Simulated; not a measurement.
# AgW3: one candidate structure

Where does AgW3 go from the start given, Ni3Sn (D0_19) type (P6_3/mmc, No. 194)?

Computed with an electronic-structure code (DFT PBE, scalar-relativistic, plane waves, PAW, unless a step's input says otherwise).

1 further run of the same task is left out (for a known fault of the program).

## Step 1: The system as given

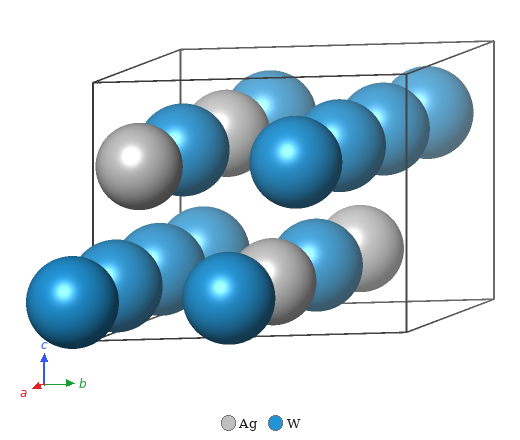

Start, viewed slightly off an axis; silver light grey, tungsten blue. 2×1×1 cells are drawn.

Structure file:

```
CELL_PARAMETERS angstrom
5.82124 0.00000 0.00000
-2.91062 5.04134 0.00000
0.00000 0.00000 4.67244
ATOMIC_POSITIONS crystal
Ag 0.33333 0.66667 0.25000
Ag 0.66667 0.33333 0.75000
W 0.83300 0.66600 0.25000
W 0.16700 0.83300 0.75000
W 0.33400 0.16700 0.25000
W 0.16700 0.33400 0.75000
W 0.83300 0.16700 0.25000
W 0.66600 0.83300 0.75000
```

## Step 2: A first look at the start

The input, input.yaml:

```yaml
crystal:
  lattice:
    - [5.8212407426, 0.0, 0.0]
    - [-2.9106203713, 5.0413423646, 0.0]
    - [0.0, 0.0, 4.6724438687]
  atoms:
    - { symbol: Ag, position: [0.3333333333, 0.6666666667, 0.25] }
    - { symbol: Ag, position: [0.6666666667, 0.3333333333, 0.75] }
    - { symbol: W, position: [0.833, 0.666, 0.25] }
    - { symbol: W, position: [0.167, 0.833, 0.75] }
    - { symbol: W, position: [0.334, 0.167, 0.25] }
    - { symbol: W, position: [0.167, 0.334, 0.75] }
    - { symbol: W, position: [0.833, 0.167, 0.25] }
    - { symbol: W, position: [0.666, 0.833, 0.75] }
basis:
  ecutwfc: 420
kpoints:
  mp_grid: { grid: [6, 6, 4] }
hamiltonian:
  xc: pbe
scf:
  occupations: { method: gaussian, width: 0.1 }
  lower_state_search: "off"
output:
  forces: true
  stress: true
  eigenvalues: true
```

Launch:

```console
dft run input.yaml --threads 1 --pin off --max-ram 2560MiB --backend cpu --events-out ev --progress --plain --runs-dir out
```

The program printed, cut to the lines that bear on the results:

```text
[...]
SCF converged after 7 iterations
Free energy (F): -77485.139130 eV
[...]
E sigma→0 (E₀):  -77485.121079 eV
Entropy (-TS):   -0.036101 eV (-4.513 meV/atom)
Fermi energy:    19.621032 eV
[...]
--- Forces (eV/Å), atoms counted from 1 ---
  atom   1  Ag     0.00000000    -0.00000000     0.00000000
  atom   2  Ag     0.00000000     0.00000000    -0.00000000
  atom   3  W     -0.00000000     1.69189078    -0.00000000
  atom   4  W     -1.46522040     0.84594539    -0.00000000
  atom   5  W     -1.46522040    -0.84594539     0.00000000
  atom   6  W      0.00000000    -1.69189078     0.00000000
  atom   7  W      1.46522040    -0.84594539     0.00000000
  atom   8  W      1.46522040     0.84594539    -0.00000000
[...]
--- Stress (GPa, compression-positive) ---
      -12.971022       0.000000       0.000000
        0.000000     -12.971022      -0.000000
        0.000000      -0.000000     -11.050758
  P = ⅓ Tr σ = -12.3309 GPa (-123.309 kbar)
--- Band table (eV; the first three rows and the last of 21) ---
[...]
```

It took 16 s on 1 thread of Intel Xeon Platinum 8259CL at 2.50GHz (Skylake/Cascade Lake), shared host; peak memory 0.55 GiB.

Read-out: pressure -12.3 GPa, largest force 1.69 eV/Å, gap on this mesh none (metal). Stress or forces are large, so a loose relaxation on a coarse mesh comes first.

(Part 1 of 4 ends here.)
